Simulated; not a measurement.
**Scatterers in a linear Pb chain**

Aim: how strongly do single defects scatter electrons in this chain?

Calculated with an electronic-structure code; DFT RPBE, plane waves, PAW; relaxation of a chain's period, in the first sound run; inputs show where later runs differ.

### 1. The structure

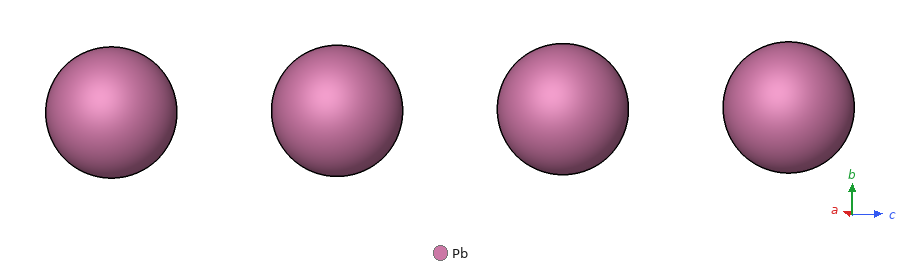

The starting structure, seen from the side, with the c axis across the page (lead pink). 1×1×3 cells are drawn. Some periodic images of atoms are drawn too.

The cell holds 1 atom: 1 Pb. Its edges and angles: a = 7.500 Å, b = 7.500 Å, c = 2.716 Å, α = 90.0°, β = 90.0°, γ = 90.0°. Vacuum lies along a and b. The structure's axis is c.

### 2. The relaxed wire

Band widths follow the bond lengths, so the chain is relaxed first. The atoms and the third cell vector are free; the box across stays fixed as vacuum. Moments are seeded so that a magnetic state can form if it lies lower. A Fermi-Dirac smearing is set since the result may be a metal. The pressure printed is a third of the stress's trace over the whole box, vacuum included; only the stress along the axis is relaxed.

input.yaml reads:

```yaml
crystal:
  lattice:
    - [7.5, 0.0, 0.0]
    - [0.0, 7.5, 0.0]
    - [0.0, 0.0, 2.7156]
  atoms:
    - { symbol: Pb, position: [0.5, 0.5, 0.0], spin: 0.5 }
magnetization:
  spin_polarized: true
kpoints:
  mp_grid: { grid: [1, 1, 30] }
scf:
  occupations: { method: fermi_dirac, width: 0.05 }
hamiltonian:
  xc: rpbe
relax:
  cell: { fix: [a, b, alpha, beta, gamma] }
  max_steps: 60
```

The run is started by

```
$ dft run input.yaml --threads 4 --pin off --max-ram 8192MiB --backend cpu --events-out ev --progress --plain --runs-dir out
```

Numbers of over 12 decimals in the logs are rounded to 6 here.

The log of the run:

```text
Engine: dft, aarch64-unknown-linux-gnu
Pseudopotentials: kind: paw
Pseudopotential: Pb, paw, valence charge 14, recommended cutoff 420 eV (normal), Pb.paw
Functional definition: RPBE
  parameter kappa = 0.804
  parameter beta = 0.066725
  exchange = rpbe_x(kappa = kappa, mu = beta*pi^2/3)
  correlation = pbe_c(beta = beta)
Crystal: 1 atoms, lattice volume = 152.752 Å³
Basis set: ecut = 420 eV, 3033 PW (Γ), exchange–correlation on 108×108×40 points (8 copies of the dense FFT grid, shifted against one another)
Bands: 12, of which v1, the nominal top of the filled ones, is band 7 counted from 1 (6 counted from 0)
Symmetry: 16 space group operations
Space group: P4/mmm (ITA 123), of the structure as read, at distance tolerance 5.3e-5 Å
Magnetic group: BNS 123.339 (UNI 999), of the structure as read, at distance tolerance 5.3e-5 Å
k-points: 16 of 30
Non-local potential: Pb, projectors of the file, l = 0: 2, l = 1: 2, l = 2: 2, l = 3: 2
PAW form: soft (Blöchl's): semilocal exchange-correlation on the pseudo side does not see the compensation charge
PAW frozen core: Pb, regenerated for the run's functional, and the local potential with it (the file was generated under x = pbe(κ = 0.804, μ = 0.219515), c = pbe(β = 0.066725))
PAW one-centre angular grid: Pb, 590 points (default); XC on 64 Gauss nodes
Initial density: superposition of atomic densities (neutral atoms: chi_scale 0, normalization atom)
Starting moments: Σ|m| = 0.5 μB on 1 of 1 site
Initial wavefunctions: pseudopotential atomic-orbital guess
Functional: x = rpbe, c = pbe(β = 0.066725)
iter 1 solved again at ethr=9.53e-4 eV; its pass at ethr=3.10e-3 eV (dr2=1.33e-1 eV) is discarded
SCF iter   1: F=—  HF=-11920.427273 eV  |F-HF|=—  |Δ(HF+E_count)|=         —  Δρ=9.33e-3 (↑9.33e-3 ↓9.10e-3)  dr2=1.35e-1  dr2_m=1.03e-1  M=0.061 μB ∫|m|=0.061 μB  β_m=0.30  ethr=9.53e-4  ⟨swp⟩=1.2  Hψ=3369  notcnv=0
preconditioner: auto → LDOS  [metal: Δε(μ)=0.172 eV  Ē_g=7.110 eV  σ=0.050 eV  W_gap=0.49  n_scr=12 (ndim 8)  ℏωp=5.0 eV  f_vac=0.596  D(μ)=0.93/eV (n_scr^D=4)]
spin=Collinear: LDOS preconditioning applied to the charge; magnetization (m = ρ↑ − ρ↓) channel mixes plain (no charge-response kernel on spin).
SCF iter   2: F=—  HF=-11920.413407 eV  |F-HF|=—  |Δ(HF+E_count)|=   1.39e-2  Δρ=6.63e-3 (↑6.45e-3 ↓6.63e-3)  dr2=7.35e-2  dr2_m=5.17e-2  M=0.051 μB ∫|m|=0.051 μB  β_m=0.30  ethr=9.53e-4  ⟨swp⟩=2.3  Hψ=509  notcnv=0
preconditioner: auto → none  [insulator: Δε(μ)=0.197 eV  Ē_g=7.159 eV  σ=0.050 eV  W_gap=0.54  n_scr=12 (ndim 8)  ℏωp=5.0 eV  f_vac=0.600  D(μ)=0.94/eV (n_scr^D=4)  ε∞_Penn≈1.5]
SCF iter   3: F=—  HF=-11920.392259 eV  |F-HF|=—  |Δ(HF+E_count)|=   2.11e-2  Δρ=4.67e-3 (↑4.07e-3 ↓4.67e-3)  dr2=3.02e-3  dr2_m=2.59e-2  M=0.042 μB ∫|m|=0.042 μB  β_m=0.30  ethr=5.25e-4  ⟨swp⟩=2.8  Hψ=715  notcnv=0
SCF iter   4: F=—  HF=-11920.398454 eV  |F-HF|=—  |Δ(HF+E_count)|=   6.20e-3  Δρ=3.12e-3 (↑3.12e-3 ↓3.01e-3)  dr2=4.06e-4  dr2_m=1.30e-2  M=0.036 μB ∫|m|=0.036 μB  β_m=0.30  ethr=2.16e-5  ⟨swp⟩=3.0  Hψ=806  notcnv=0
SCF iter   5: F=—  HF=-11920.400740 eV  |F-HF|=—  |Δ(HF+E_count)|=   2.29e-3  Δρ=2.22e-3 (↑2.22e-3 ↓2.11e-3)  dr2=9.91e-5  dr2_m=6.54e-3  M=0.030 μB ∫|m|=0.030 μB  β_m=0.30  ethr=2.90e-6  ⟨swp⟩=2.1  Hψ=571  notcnv=0
SCF iter   6: F=—  HF=-11920.401821 eV  |F-HF|=—  |Δ(HF+E_count)|=   1.08e-3  Δρ=1.54e-3 (↑1.53e-3 ↓1.54e-3)  dr2=1.85e-6  dr2_m=3.29e-3  M=0.025 μB ∫|m|=0.025 μB  β_m=0.30  ethr=7.08e-7  ⟨swp⟩=2.0  Hψ=742  notcnv=0
SCF iter   7: F=—  HF=-11920.402319 eV  |F-HF|=—  |Δ(HF+E_count)|=   4.98e-4  Δρ=1.09e-3 (↑1.09e-3 ↓1.09e-3)  dr2=4.49e-7  dr2_m=1.66e-3  M=0.021 μB ∫|m|=0.021 μB  β_m=0.30  ethr=1.32e-8  ⟨swp⟩=2.8  Hψ=638  notcnv=0
Mixer restart at iter 7: flushing history
spin-set hold released at iteration 7 (site moments contracting): the magnetisation degrees of freedom join the quasi-Newton model from the next iteration; the mixer history was flushed
SCF iter   8: F=—  HF=-11920.402586 eV  |F-HF|=—  |Δ(HF+E_count)|=   2.67e-4  Δρ=7.77e-4 (↑7.75e-4 ↓7.77e-4)  dr2=2.07e-7  dr2_m=8.43e-4  M=0.018 μB ∫|m|=0.018 μB  β_m=0.65  ethr=3.21e-9  ⟨swp⟩=2.3  Hψ=640  notcnv=0
SCF iter   9: F=—  HF=-11920.402926 eV  |F-HF|=—  |Δ(HF+E_count)|=   3.40e-4  Δρ=4.47e-5 (↑4.43e-5 ↓4.47e-5)  dr2=1.54e-9  dr2_m=2.77e-6  M=0.007 μB ∫|m|=0.007 μB  β_m=0.82  ethr=1.48e-9  ⟨swp⟩=3.0  Hψ=700  notcnv=0
SCF iter  10: F=—  HF=-11920.402943 eV  |F-HF|=—  |Δ(HF+E_count)|=   1.73e-5  Δρ=2.56e-5 (↑2.56e-5 ↓2.56e-5)  dr2=7.45e-11  dr2_m=9.17e-7  M=0.004 μB ∫|m|=0.004 μB  β_m=0.91  ethr=1.10e-11  ⟨swp⟩=5.6  Hψ=1308  notcnv=0
SCF iter  11: F=—  HF=-11920.402951 eV  |F-HF|=—  |Δ(HF+E_count)|=   7.83e-6  Δρ=1.28e-6 (↑1.28e-6 ↓1.08e-6)  dr2=2.70e-10  dr2_m=1.88e-9  M=0.000 μB ∫|m|=0.000 μB  β_m=0.96  ethr=1.00e-12  ⟨swp⟩=5.7  Hψ=1406  notcnv=0
SCF iter  12: F=—  HF=-11920.402951 eV  |F-HF|=—  |Δ(HF+E_count)|=   1.24e-8  Δρ=2.78e-7 (↑1.70e-7 ↓2.78e-7)  dr2=1.49e-10  dr2_m=2.90e-11  M=0.000 μB ∫|m|=0.000 μB  β_m=0.88  ethr=1.00e-12  ⟨swp⟩=3.8  Hψ=1023  notcnv=0
SCF iter  13: F=-11920.402951 eV  HF=-11920.402951 eV  |F-HF|=5.46e-12  |Δ(HF+E_count)|=  1.20e-10  Δρ=7.70e-8 (↑7.70e-8 ↓5.80e-8)  dr2=1.87e-11  dr2_m=2.87e-12  M=0.000 μB ∫|m|=0.000 μB  ethr=1.00e-12  ⟨swp⟩=2.8  Hψ=777  notcnv=0
WARN: the starting moments were not kept: the SCF closed with an absolute magnetisation of 5.7e-6 μB, where they sum to 0.5 μB in size (1 site). That is at most 0.1 of that sum. Measured as dr2_m measures the in/out step, that magnetisation stands 1.9e-12 eV from none, at or under the dr2_threshold of 1.0e-7 eV: it is no larger than a step whose dr2_m would equal this threshold. The system may hold no moment; this SC [...]
SCF 1 converged in 13 iterations: F = -11920.402951 eV  dr2 = 1.87e-11
  greatest PAW one-centre occupation: 0.978 electrons in one spin orbital (limit 2), on the Pb atom at site 0 (counted from 0), in its partial waves of l = 2
relax step   1: F+E_penalty+E_count = -11920.40295115 eV  Δ(F+E_penalty+E_count) = +0.000e0 eV  max|allowed force component| = 0.000e0 eV/Å  Δτ_max = 0.0000 Å  P = +1.528 GPa  Ω = 152.752 Å³  fix = [a, b, alpha, beta, gamma]  reactions: a +0.302, b +0.302 GPa  (13 SCF iters, dr2 threshold 1.00e-7 eV, accepted)
Crystal: 1 atoms, lattice volume = 160.199 Å³
Basis set: ecut = 420 eV, 3145 PW (Γ), exchange–correlation on 108×108×40 points (8 copies of the dense FFT grid, shifted against one another)
Initial density: handed on by an earlier stage of this run
Starting moments: Σ|m| = 0.5 μB on 1 of 1 site; this step starts from the density that it was given
[...]
iter 6 did not close the SCF: its close was put off for a magnetic moment that had not settled (scf_convergence_deferred on its scf_iter line)
SCF iter   6: F=-11920.525399 eV  HF=-11920.525399 eV  |F-HF|=1.18e-8  |Δ(HF+E_count)|=   1.51e-7  Δρ=1.70e-6 (↑1.70e-6 ↓1.56e-6)  dr2=4.31e-10  dr2_m=3.92e-9  M=-0.000 μB ∫|m|=0.000 μB  β_m=0.91  ethr=2.51e-11  ⟨swp⟩=1.8  Hψ=1216  notcnv=0
iter 7 did not close the SCF: its close was put off for a magnetic moment that had not settled (scf_convergence_deferred on its scf_iter line)
SCF iter   7: F=-11920.525399 eV  HF=-11920.525399 eV  |F-HF|=4.35e-10  |Δ(HF+E_count)|=   2.69e-8  Δρ=2.73e-7 (↑2.73e-7 ↓2.46e-7)  dr2=3.36e-11  dr2_m=9.48e-11  M=-0.000 μB ∫|m|=0.000 μB  β_m=0.96  ethr=3.08e-12  ⟨swp⟩=1.0  Hψ=1305  notcnv=0
SCF iter   8: F=-11920.525399 eV  HF=-11920.525399 eV  |F-HF|=1.46e-11  |Δ(HF+E_count)|=  8.69e-10  Δρ=4.35e-8 (↑3.77e-8 ↓4.35e-8)  dr2=2.36e-13  dr2_m=2.42e-12  M=-0.000 μB ∫|m|=0.000 μB  ethr=1.00e-12  ⟨swp⟩=1.0  Hψ=1130  notcnv=0
the starting moments were not kept: the SCF closed with an absolute magnetisation of 5.3e-6 μB, where they sum to 0.5 μB in size (1 site). That is at most 0.1 of that sum. Measured as dr2_m measures the in/out step, that magnetisation stands 1.6e-12 eV from none, at or under the dr2_threshold of 1.0e-7 eV: it is no larger than a step whose dr2_m would equal this threshold.
SCF 3 converged in 8 iterations: F = -11920.525399 eV  dr2 = 2.36e-13
relax step   3: F+E_penalty+E_count = -11920.52539875 eV  Δ(F+E_penalty+E_count) = -1.669e-2 eV  max|allowed force component| = 0.000e0 eV/Å  Δτ_max = 0.0000 Å  P = +0.410 GPa  Ω = 163.209 Å³  energy of the carried Pulay correction = -3.121e-4 eV  fix = [a, b, alpha, beta, gamma]  reactions: a +0.292, b +0.292 GPa  (8 SCF iters, dr2 threshold 1.00e-7 eV, accepted)
[...]
relax step   4: F+E_penalty+E_count = -11920.53170467 eV  Δ(F+E_penalty+E_count) = -6.306e-3 eV  max|allowed force component| = 0.000e0 eV/Å  Δτ_max = 0.0000 Å  P = +0.133 GPa  Ω = 167.094 Å³  energy of the carried Pulay correction = -4.212e-4 eV  fix = [a, b, alpha, beta, gamma]  reactions: a +0.286, b +0.286 GPa  (8 SCF iters, dr2 threshold 1.00e-7 eV, accepted)
[...]
relax step   5: F+E_penalty+E_count = -11920.53210430 eV  Δ(F+E_penalty+E_count) = -3.996e-4 eV  max|allowed force component| = 0.000e0 eV/Å  Δτ_max = 0.0000 Å  P = +0.200 GPa  Ω = 166.272 Å³  energy of the carried Pulay correction = -3.984e-4 eV  fix = [a, b, alpha, beta, gamma]  reactions: a +0.287, b +0.287 GPa  (7 SCF iters, dr2 threshold 7.49e-8 eV, accepted)
Initial wavefunctions: pseudopotential atomic-orbital guess (no wavefunctions were taken with the density)
iter 1 solved again at ethr=3.54e-7 eV; its pass at ethr=3.10e-3 eV (dr2=4.95e-5 eV) is discarded
SCF iter   1: F=—  HF=-11920.532439 eV  |F-HF|=—  |Δ(HF+E_count)|=         —  Δρ=1.98e-5 (↑1.98e-5 ↓1.98e-5)  dr2=4.42e-7  dr2_m=8.53e-12  M=0.000 μB ∫|m|=0.000 μB  β_m=0.30  ethr=3.54e-7  ⟨swp⟩=3.3  Hψ=3828  notcnv=0
preconditioner: auto → none  [insulator: Δε(μ)=0.236 eV  Ē_g=17.409 eV  σ=0.050 eV  W_gap=0.72  n_scr=12 (ndim 8)  ℏωp=10.8 eV  f_vac=0.620  D(μ)=1.27/eV (n_scr^D=4)  ε∞_Penn≈1.4]
SCF iter   2: F=—  HF=-11920.532436 eV  |F-HF|=—  |Δ(HF+E_count)|=   3.69e-6  Δρ=1.35e-5 (↑1.35e-5 ↓1.35e-5)  dr2=1.81e-7  dr2_m=6.41e-12  M=0.000 μB ∫|m|=0.000 μB  β_m=0.55  ethr=3.16e-9  ⟨swp⟩=2.5  Hψ=628  notcnv=0
SCF iter   3: F=—  HF=-11920.532424 eV  |F-HF|=—  |Δ(HF+E_count)|=   1.12e-5  Δρ=1.85e-6 (↑1.85e-6 ↓1.84e-6)  dr2=2.88e-9  dr2_m=2.14e-12  M=0.000 μB ∫|m|=0.000 μB  β_m=0.61  ethr=1.30e-9  ⟨swp⟩=2.0  Hψ=726  notcnv=0
SCF iter   4: F=—  HF=-11920.532425 eV  |F-HF|=—  |Δ(HF+E_count)|=   6.61e-7  Δρ=2.17e-7 (↑2.17e-7 ↓2.11e-7)  dr2=8.91e-11  dr2_m=9.10e-13  M=0.000 μB ∫|m|=0.000 μB  β_m=0.78  ethr=2.06e-11  ⟨swp⟩=2.0  Hψ=618  notcnv=0
SCF iter   5: F=—  HF=-11920.532434 eV  |F-HF|=—  |Δ(HF+E_count)|=   8.86e-6  Δρ=4.18e-8 (↑4.18e-8 ↓3.77e-8)  dr2=1.07e-11  dr2_m=2.53e-13  M=0.000 μB ∫|m|=0.000 μB  β_m=0.89  ethr=1.00e-12  ⟨swp⟩=8.9  Hψ=1942  notcnv=0
SCF iter   6: F=-11920.532434 eV  HF=-11920.532434 eV  |F-HF|=3.64e-12  |Δ(HF+E_count)|=   1.10e-9  Δρ=1.02e-8 (↑1.02e-8 ↓9.88e-9)  dr2=7.54e-13  dr2_m=8.87e-14  M=0.000 μB ∫|m|=0.000 μB  ethr=1.00e-12  ⟨swp⟩=5.8  Hψ=1334  notcnv=0
the starting moments were not kept: the SCF closed with an absolute magnetisation of 1.6e-6 μB, where they sum to 0.5 μB in size (1 site). That is at most 0.1 of that sum. Measured as dr2_m measures the in/out step, that magnetisation stands 1.4e-13 eV from none, at or under the dr2_threshold of 1.0e-11 eV: it is no larger than a step whose dr2_m would equal this threshold.
SCF 6 converged in 6 iterations: F = -11920.532434 eV  dr2 = 7.54e-13
relax step   6: F+E_penalty+E_count = -11920.53243392 eV  Δ(F+E_penalty+E_count) = -3.296e-4 eV  max|allowed force component| = 0.000e0 eV/Å  Δτ_max = 0.0000 Å  P = +0.200 GPa  Ω = 166.272 Å³  fix = [a, b, alpha, beta, gamma]  reactions: a +0.286, b +0.286 GPa  stress off target by 2.78e-2 GPa on what of the cell is left free  SCF on the basis re-selected at this cell (its energy is not comparable with the rows above)  (6 SCF iters)
basis re-selected at this cell: Δ(F+E_penalty+E_count) = -3.296e-4 eV, ΔP = +0.001 GPa vs the last step (what re-selecting the basis moved, of the pressure what is left beyond the Pulay correction that the steps carried, after the strain that the cell walked since its last selection, with what the two solves' SCF thresholds leave and, on support functions, any second-order correction that the steps lacked; it is no measure of the basis error at this ecutwfc). This SCF's stress stands 2.78e-2 GPa from its target on what of the cell is left free (relax.cell.stress_tol is 5.00e-2 GPa) and its largest allowed force component is 0.00e0 eV/Å (relax.f_tol is 1.00e-2 eV/Å): [rest of the remark cut]
SCF converged after 6 iterations
Magnetization: 0.0000 μB (7.0000 up, 7.0000 down)
Absolute magnetization: 0.0000 μB (∫|ρ↑−ρ↓|, with the PAW one-centre terms)
Spin contamination: 0.0000 ħ² per cell (⟨S²⟩ above its minimum at these occupations)
Per-site moments (μB) at R_I (Å): [(4.000570328542311e-7, 1.219329)]
Free energy (F): -11920.532434 eV
Harris-Foulkes:  -11920.532434 eV  (|F-HF|=3.64e-12)
Internal energy: -11920.521699 eV  (E = F + TS)
E sigma→0 (E₀):  -11920.527066 eV
Entropy (-TS):   -0.010735 eV (-10.735 meV/atom)
Fermi energy:    -1.183898 eV
--- Per-component energies (eV) ---
  E_band       = -202.995285
  E_kinetic    = 288.086165
  E_local      = -2513.336956  (includes V_loc(G=0)·N_el)
  E_nonlocal   = 349.227220
  E_hartree    = 1069.187409
  E_xc         = -219.586162
  E_vxc        = -129.907426  (∫ρ·V_xc dr)
  E_paw        = -10421.189456  (= ΣΔE_a)
  E_vpaw       = -335.439108  (= ΣTr[D̂ρ^β])
  E_aug_tail   = 0.000050  (compensation charges beyond the density's cutoff)
  E_ewald      = -472.988044
  E_core_change = 0.078076  (= ΣΔE_core)
  E_smearing   = -0.010735  (= −TS)
  E_closure    = 0.000000  (closes the sum)
  Σ components = -11920.532434   (vs F -11920.532434, Δ=0.00e0)
--- Forces (eV/Å), atoms counted from 1 ---
  atom   1  Pb    -0.00000000     0.00000000     0.00000000
  max |Σ_I F_I| component: 6.31e-30 eV/Å
--- Stress (GPa, compression-positive) ---
        0.286436       0.000000       0.000000
        0.000000       0.286436       0.000000
        0.000000       0.000000       0.027757
  P = ⅓ Tr σ = 0.2002 GPa (2.002 kbar)
--- Relaxed structure (5 steps of the walk, 5 accepted, 1 SCFs on fresh bases) ---
  F+E_penalty+E_count = -11920.53243392 eV   max|allowed force component| = 0.000e0 eV/Å   (the final SCF, on the basis selected at the relaxed cell)
  cell:  # Å, volume = 166.2721 Å³
    - [7.5, 0, 0]
    - [0, 7.5, 0]
    - [0, 0, 2.955949]
  atoms:
    - { symbol: Pb, position: [0.5, 0.5, 0.0] }
```

It took 7.8 s on 4 threads of Arm Neoverse V2, shared host; peak memory 0.42 GiB; 29 s of CPU time.

The steps of the relaxation:

```csv
step,energy less that of the first step (eV),largest force component (eV/Å),pressure (GPa),volume (Å³)
1,0.0000,0.0000,1.53,152.75
2,-0.1058,0.0000,0.58,160.20
3,-0.1224,0.0000,0.41,163.21
4,-0.1288,0.0000,0.13,167.09
5,-0.1292,0.0000,0.20,166.27
6*,-0.1295,0.0000,0.20,166.27
```

Relaxation steps marked * repeat the geometry before them on a plane-wave basis chosen anew for their cell, so energy and pressure can jump there.

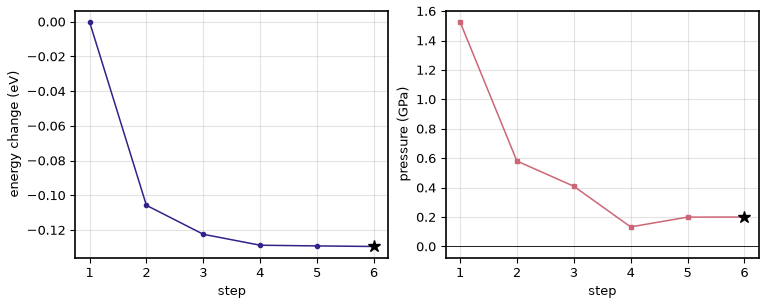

Energy and pressure along the relaxation. Stars mark steps on a basis chosen anew.

```csv
cell as run,before,after,change
c (Å),2.716,2.956,+8.9 %
```

Final coordinates:

```xyz
1
Lattice="7.5000 0.0000 0.0000 0.0000 7.5000 0.0000 0.0000 0.0000 2.9559" Properties=species:S:1:pos:R:3
Pb    3.7500    3.7500    0.0000
```

This step gave:

```
energy at zero smearing    : -11920.5271 eV
cell length along the wire : 2.956 Å
```

The cell's length comes to 2.956 Å with no moment.

[end of part 1 of 3]

[Logs are printed without paths, hosts, clocks, repeated set-up lines and the standing remarks that a program may print on its own settings, such as how far it seeks lower states.]

[Hosts, paths, dates, database ids (printed as entryN), source tags and the programs' standing remarks are cut or masked in the printed files.]
